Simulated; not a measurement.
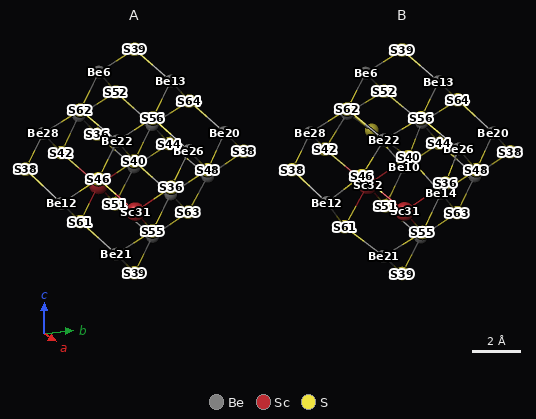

Two geometries of a defect cell of composition Be30Sc2S32, drawn at one scale. One is the start of a relaxation, the other its converged end. A ball-and-stick model of the atoms within 5.0 Å of the atom that moves most (axes of the cell of the calculation (origin shifted)), seen slightly off an axis.

Method: DFT, PBEsol, PAW, plane waves. Set-up: plane-wave cutoff 420 eV; k-point mesh 1 × 1 × 1; mesh shifted by (0.25, 0.25, 0.25); collinear spin; atoms relaxed in a fixed cell; force threshold 0.03 eV/Å; at most 80 steps.

Which geometry has the lower energy?

Answer. Structure B is the relaxed one. The atoms of the start lie slightly off their symmetric places, so part of the fall in energy undoes that. An S atom moves most: 0.37 Å along [1 1 1]. By element the largest moves are S 0.37 Å, Be 0.15 Å, Sc 0.11 Å. The lattice vectors keep their values. Near-neighbour distances that change, for instance: S–Sc 2.023 → 2.394 Å, S–Sc 2.078 → 2.394 Å, S–Sc 2.103 → 2.408 Å, S–Sc 2.096 → 2.377 Å. Bond angles that change, for instance: Be–S–Sc 112.1° → 100.7°, S–Be–S 111.1° → 99.9°, Be–S–Be 109.5° → 119.8°. After 7 geometry steps the energy has fallen by 7.203 eV per cell of the calculation. Largest force component: 4.8 eV/Å at the start, 0.028 eV/Å at the end. The run took 8.7 s on 1 × NVIDIA GB200 with 8 threads of Arm Neoverse-V2, peak memory 1.8 GiB.
